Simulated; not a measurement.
# CFOS (SMILES O=C=[S+]F) (charge +1): what the fields show

The calculation's input:

```
basis:
  gaussian: {orbitals: def2-TZVPD}
crystal:
  periodic: [false, false, false]
  atoms:
    - symbol: C
      position_ang: [0.035850, -0.541796, 0.398851]
    - symbol: F
      position_ang: [1.573243, 1.366598, 0.663862]
    - symbol: O
      position_ang: [-1.031512, -0.787067, 0.149739]
    - symbol: S
      position_ang: [1.654349, -0.237436, 0.780678]
total_charge: 1
hamiltonian: {xc: pbe0}
output: {forces: true, orbitals: {seedname: orbitals}}
```

Command:

```sh
dft run input.yaml --threads 1 --pin off --max-ram 2610MiB --events-out events.jsonl --progress --plain --runs-dir runs
```

Geometry: B3LYP-D3(BJ)/6-311G**.

Level of theory: isolated molecule in a Gaussian basis; Kohn-Sham density functional theory, functional PBE0.

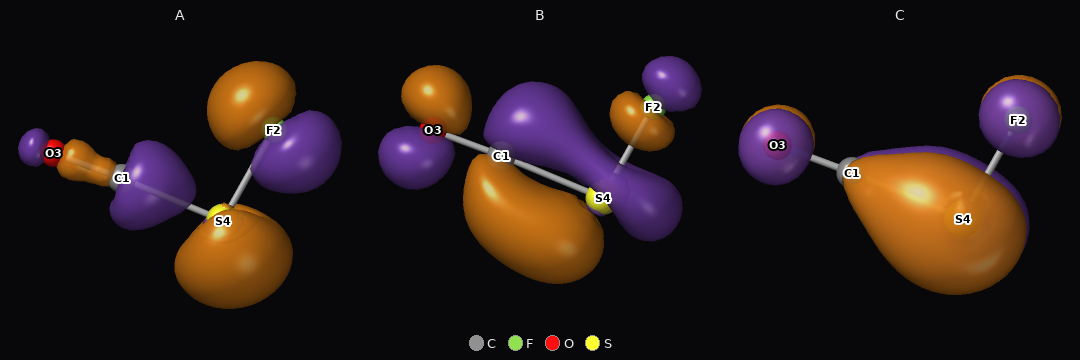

Figure 1. Three frontier orbitals at ±0.15 Å⁻³ᐟ² (orange and purple are the two phases), in no order.

**Which picture is the HOMO−1, the HOMO and the LUMO?**

A is the HOMO−1 (−19.05 eV). It lies mainly on F2 (about 55 %), S4 (about 35 %) and C1 (about 10 %); it is symmetric in the molecular plane (an in-plane orbital: σ, lone-pair or in-plane π type). C is the HOMO (−15.85 eV). By Hirshfeld shares it lies mainly on S4 (about 60 %), F2 (about 20 %), C1 (about 10 %) and O3 (about 10 %); it changes sign across the molecular plane (π type); π-antibonding (a node) across C1–O3. B is the LUMO (−10.98 eV). By Hirshfeld shares it lies mainly on S4 (about 35 %), C1 (about 30 %), O3 (about 20 %) and F2 (about 15 %); it is symmetric in the molecular plane (an in-plane orbital: σ, lone-pair or in-plane π type).

**What is the HOMO–LUMO gap?**

4.87 eV between the orbital energies.

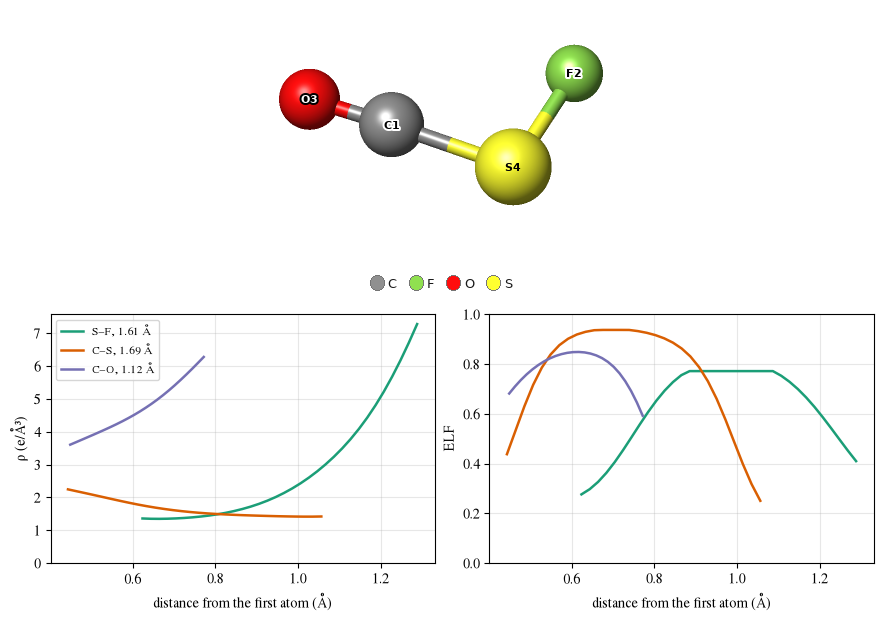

Figure 2. Electron density and electron localisation function along straight lines between neighbouring atoms. The curves leave out the atomic cores. The structure is drawn too.

**Compare the contacts.**

S–F (1.61 Å): ρ is about 1.5 e/Å³ halfway; the ELF peaks at about 0.75 between the atoms: a shared but strongly polarised pair.
C–S (1.69 Å): the density is about 1.5 e/Å³ at the midpoint; the ELF peaks at about 0.95 between the atoms (localised, covalent bonding).
C–O (1.12 Å): the density is about 4.2 e/Å³ at the midpoint; the ELF peaks at about 0.85 between the atoms (a short, multiple covalent bond).

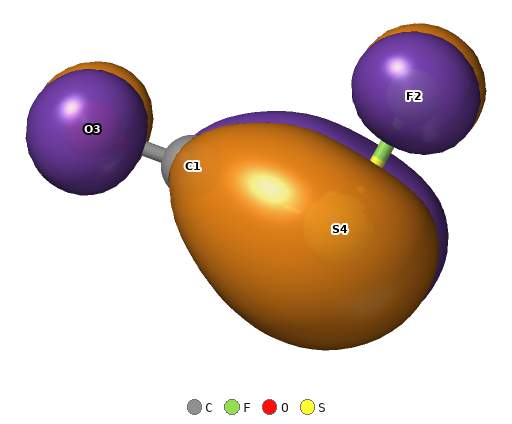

Figure 3. The HOMO at ±0.1 Å⁻³ᐟ² (orange and purple are the two phases), seen at a tilt.

**What is the character of this orbital?**

By Hirshfeld shares it lies mainly on S4 (about 60 %), F2 (about 20 %), C1 (about 10 %) and O3 (about 10 %); it changes sign across the molecular plane (π type); π-antibonding (a node) across C1–O3. Its energy is −15.85 eV.

Cost: the run behind this (4 atoms in its input) took 13 s (wall time) on one thread of AMD EPYC (Zen 3). The host was shared, and the program was a development build.
